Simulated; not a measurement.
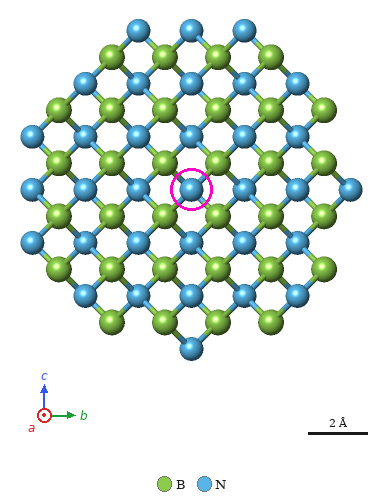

Perfect BN. The picture is a ball-and-stick view of the atoms within 6.0 Å of one point, in a slice 4.2 Å thick across the line of sight, seen along the a axis.

These are results of DFT, PBEsol, PAW, plane waves, not measurements. (plane-wave cutoff 420 eV; k-point mesh 1 × 1 × 1; mesh shifted by (0.25, 0.25, 0.25); collinear spin) Fermi-Dirac smearing of 0.01 eV. The axes drawn are those of the host's conventional cell.

An extra silver atom is put between the host's atoms (an interstitial) at the ringed place, in charge state 0. The supercell has 64 sites, and the atoms are relaxed at the host's cell.

Q: How do the neighbours respond?

A: The Ag atom starts with 4 B at 1.56 Å, 6 N at 1.80 to 1.81 Å around its place and ends with 3 N at 1.89 to 1.90 Å, 3 B at 1.90 to 1.91 Å. Of the host's atoms, a boron atom moves furthest from its site, by 0.53 Å. The Ag atom itself moves 0.79 Å from where it was put. The cell's net moment is 1.00 μB.

The relaxed defect, seen from the same direction:

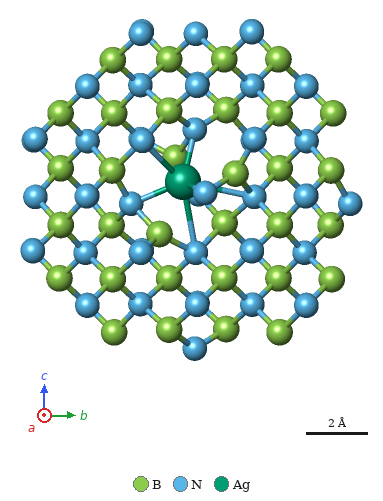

Limits of the set-up: the periodic images lie only 7.2 Å apart, so the values are limited by the cell's size.

Run time: the run behind this (65 atoms in its input, 3 SCF iterations) took 34 s of wall time on one NVIDIA H100 GPU, with 4 threads of AMD EPYC 7R13. Command: `dft run in.yaml --threads 4 --pin off --max-ram 42750MiB --runs-dir r --events-out ev --progress --plain --backend cuda --devices 0, --max-vram 37GiB`. The machine was shared, and the program was a development build.
